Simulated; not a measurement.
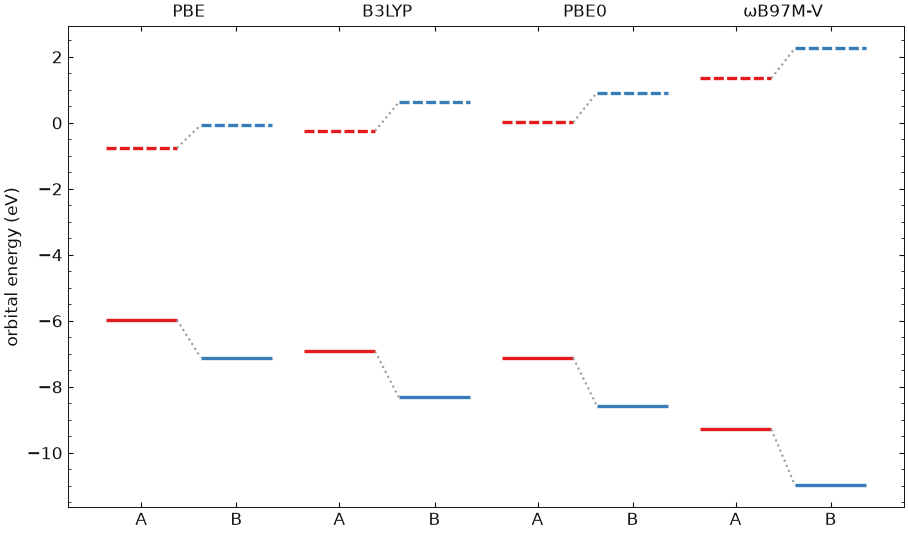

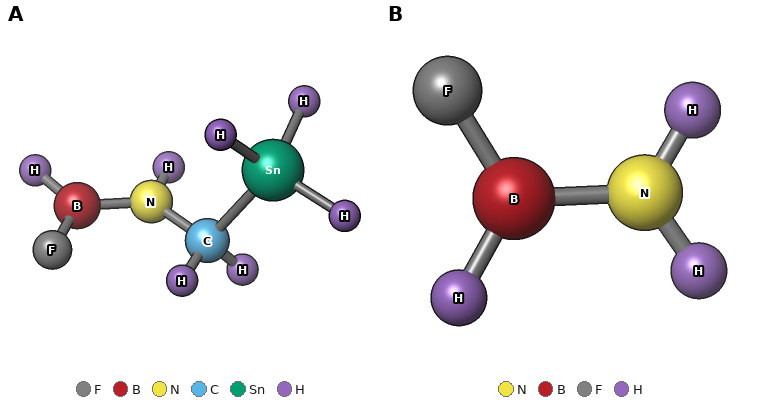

One change: A, CH₇BFNSn (SMILES FBN[CH2][SnH3]), becomes B, BNH₃F (SMILES NBF). CH₅Sn (bound through C) on N is replaced by H. HOMO (solid) and LUMO (dashed) computed in def2-TZVPP at PBE0-D4/def2-TZVP geometries, both minima by their frequencies, gas phase. Empty levels above zero depend strongly on the basis.

### What does the change do to HOMO and LUMO?

PBE: the HOMO falls by 1.14 eV, the LUMO rises by 0.69 eV, and the separation goes from 5.21 to 7.05 eV. B3LYP: the HOMO falls by 1.40 eV, the LUMO rises by 0.87 eV, and the separation goes from 6.68 to 8.94 eV. PBE0: the HOMO falls by 1.46 eV, the LUMO rises by 0.91 eV, and the separation goes from 7.13 to 9.50 eV. ωB97M-V: the HOMO falls by 1.70 eV, the LUMO rises by 0.92 eV, and the separation goes from 10.64 to 13.25 eV.

### Do the functionals agree on the effect?

They agree on the direction for both levels; the HOMO shift lies between −1.70 and −1.14 eV and the LUMO shift between 0.69 and 0.92 eV, while the separations themselves differ by up to 6.2 eV between functionals.

Caveats: core potentials past krypton; spin-orbit coupling is left out, and with Sn it can shift these values; one conformer of each flexible molecule.
